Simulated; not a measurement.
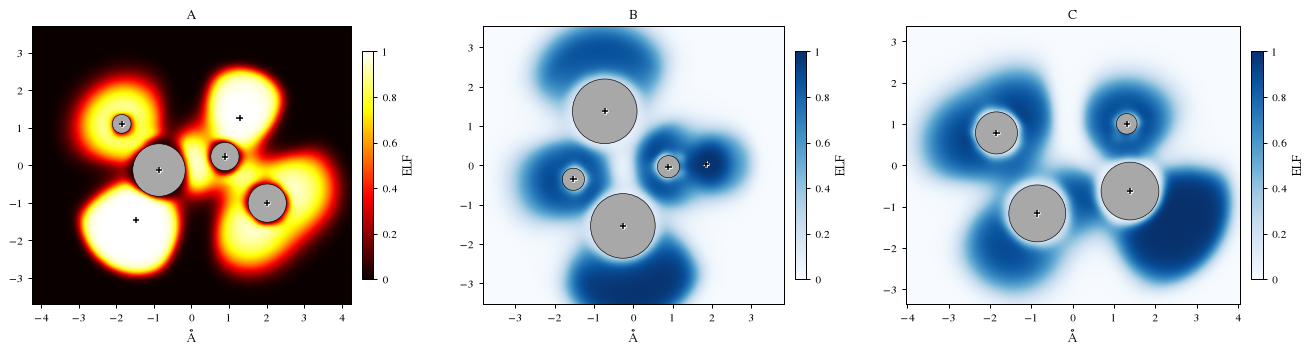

The electron localisation function of 3 systems, each on a plane through atoms (crosses mark nuclei in the plane; grey discs cover the cores).

The calculation used isolated molecule in a Gaussian basis; Kohn-Sham density functional theory, functional PBE0.

System 1: CH2ClFSi (SMILES F[SiH+][CH]Cl) (charge +1, doublet), the molecular plane. Geometry: B3LYP-D3(BJ)/def2-SVP.

| atom | x (Å) | y (Å) | z (Å) |
| --- | --- | --- | --- |
| C | 0.6530 | -1.2829 | 1.1236 |
| Cl | -0.0804 | 0.0656 | 1.7939 |
| F | 2.5080 | -2.4345 | -0.7611 |
| Si | 1.8652 | -1.1100 | -0.1856 |
| H | 2.3193 | 0.1539 | -0.7766 |
| H | 0.3548 | -2.2616 | 1.5241 |

System 2: ClFSeSi, the molecular plane. Geometry: PBE0-D3(BJ)/def2-SVP.

```xyz
4

Cl    1.1815   -1.4316   -0.8125
F    -0.6802   -0.8413    1.6741
Se   -0.5214   -0.1563   -1.3087
Si   -1.6325    0.0555    0.7038
```

System 3: Ge2H2O2 (SMILES [O+]1=[Ge-][OH+][GeH-]1), the plane of atoms O3, Ge2 and O4. Geometry: PBE0-D3(BJ)/def2-SVP.

```xyz
6

Ge    0.9535    1.0594    0.2134
Ge   -0.4341   -0.4011   -1.9442
O     0.4232    1.2171   -1.4291
O     0.0345   -0.6075    0.1393
H    -1.9092    0.1098   -1.5678
H     0.0567   -1.3526    0.7508
```

Question: Match each panel to its system.

Answer: Panel A is system 1, CH2ClFSi: the plane holds C, Cl, F, Si and H. Si–F (1.58 Å): the ELF peaks at about 0.85 in the valence shell of F, 0.6 Å from its nucleus, and is about 0.55 at the midpoint. Panel B is system 3, Ge2H2O2: the plane holds Ge, O and H. Ge–O (1.73 Å): the ELF peaks at about 0.85 in the valence shell of O, 0.6 Å from its nucleus, and is about 0.25 at the midpoint. Panel C is system 2, ClFSeSi: the plane holds Cl, F, Se and Si. Si–F (1.63 Å): the ELF peaks at about 0.85 in the valence shell of F, 0.5 Å from its nucleus, and is about 0.50 at the midpoint.

Time and hardware: 3 timed runs behind this (inputs of 4 to 6 atoms) took 3.3 to 14 s of wall time each, on 1 to 2 threads of Intel Xeon 6975P-C (Granite Rapids). Launch command of the longest: `dft run input.yaml --threads 1 --pin off --max-ram 2610MiB --events-out events.jsonl --progress --plain --runs-dir runs`. The hosts were shared with other jobs. The program was a development build.
